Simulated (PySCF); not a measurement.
## A study: C2H6, SMILES `CC`

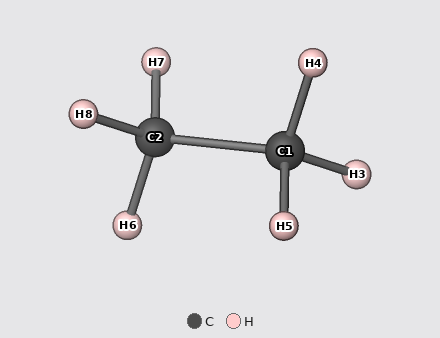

The molecule, with its atoms numbered as below. No frequency check shows the geometry to be a minimum.

Geometry (Å), atoms numbered from 1:

```
C1      -0.7607    0.0000    0.0000
C2       0.7607    0.0000    0.0000
H3      -1.1438    0.3852   -0.9424
H4      -1.1435   -1.0090    0.1375
H5      -1.1438    0.6235    0.8048
H6       1.1437    1.0083   -0.1405
H7       1.1437   -0.6258   -0.8030
H8       1.1437   -0.3825    0.9435
```

## 1. Bonding charge

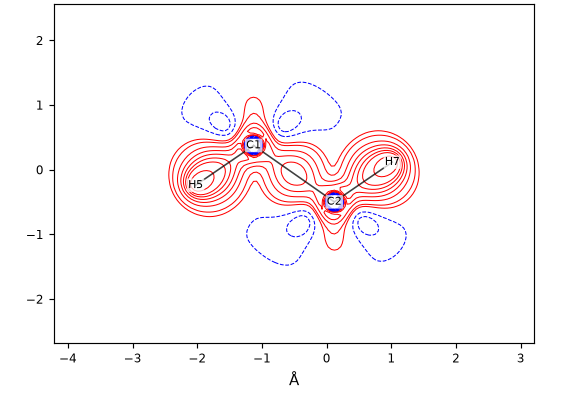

Deformation density (molecule less spherical, spin-averaged free atoms) in the plane of C1, C2, H5 and H7; contours at ±0.05 to ±0.8 e/Å³; solid red lines: gain, dashed blue lines: loss.

Method: ωB97X/def2-TZVP; geometry: GFN2-xTB; program: PySCF.

Question: Describe the bonding that the map shows.

Answer: C1–H5 and C2–H7: +0.73 e/Å³ at the bond critical point (bond length 1.09 Å, Mayer order 1.0). C1–C2: +0.48 e/Å³ at the bond critical point (bond length 1.52 Å, Mayer order 1.0). In all, 1.8 electrons gather in the regions of gain relative to the promolecule.

Question: Where do the Hirshfeld charges lie?

Answer: The highest Hirshfeld charge is on H3, H4, H5, H6, H7 and H8 (+0.04 e), the lowest on C1 and C2 (−0.13 e).

```csv
atom,charge (e)
C1,−0.13
C2,−0.13
H3,+0.04
H4,+0.04
H5,+0.04
H6,+0.04
H7,+0.04
H8,+0.04
```

## 2. Electrostatic potential

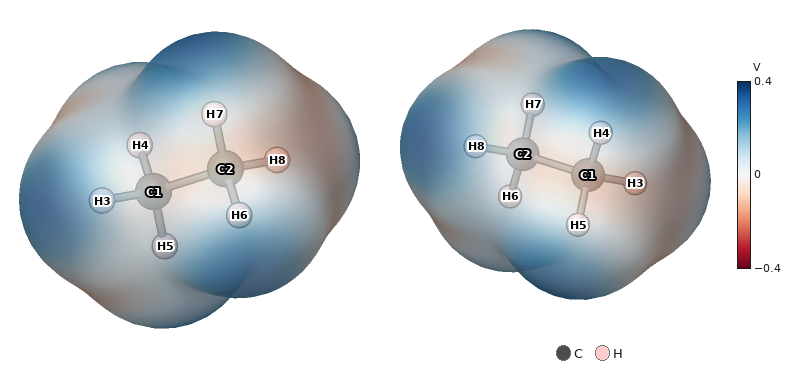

Electrostatic potential on the surface of electron density 0.001 a.u. (back view left, front view right).

Question: Where are the extremes of the potential on the surface?

Answer: Highest: 0.33 V, 1.4 Å from H3, and at like points elsewhere. Lowest: −0.14 V, near H4 (1.75 Å), H3 (1.82 Å) and C1 (1.93 Å), and at like points elsewhere. The surface is sampled at points, so like sites can differ by a few per cent and only the strongest of them is named.

Question: What volume does the surface enclose, and what is the dipole moment?

Answer: About 66 Å³; the dipole moment is 0.0 D.

## 3. In an electric field

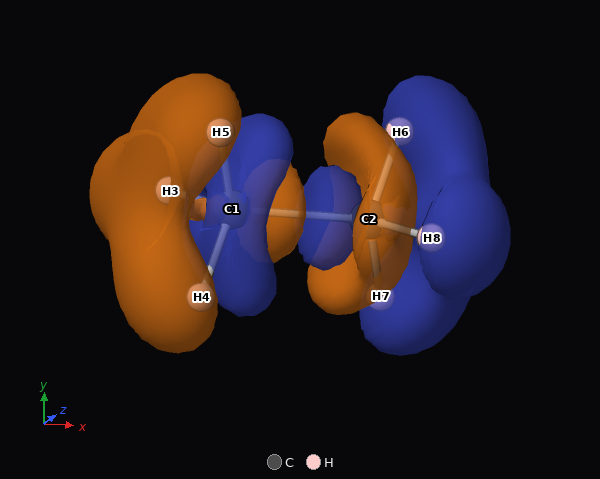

Change of the electron density in a uniform field of 0.21 V/Å, surfaces at ±0.0015 e/Å³ (orange: gain, blue: loss).

Method: ωB97X/def2-TZVP; geometry: GFN2-xTB; program: PySCF. A basis without diffuse functions makes polarisabilities too small.

Question: Along which Cartesian direction does the field point?

Answer: Along +x: electrons gather on the −x side, against the field.

Question: How large is the response?

Answer: The induced dipole is 0.29 D (along the field); α along this axis, from the fields in both directions, is 28 bohr³ (4.2 Å³).

Question: Which atoms gain and lose the most charge?

Answer: Electrons gather most on H3, H4 and H5 alike (Hirshfeld charge changes by −0.004 e) and leave H6, H7 and H8 alike most (+0.004 e); 0.030 electrons are displaced in all.

The PySCF runs shown took 5.3 s and 15 s on 1 thread of Intel(R) Xeon(R) Platinum 8488C (Sapphire Rapids), with other jobs on the host.
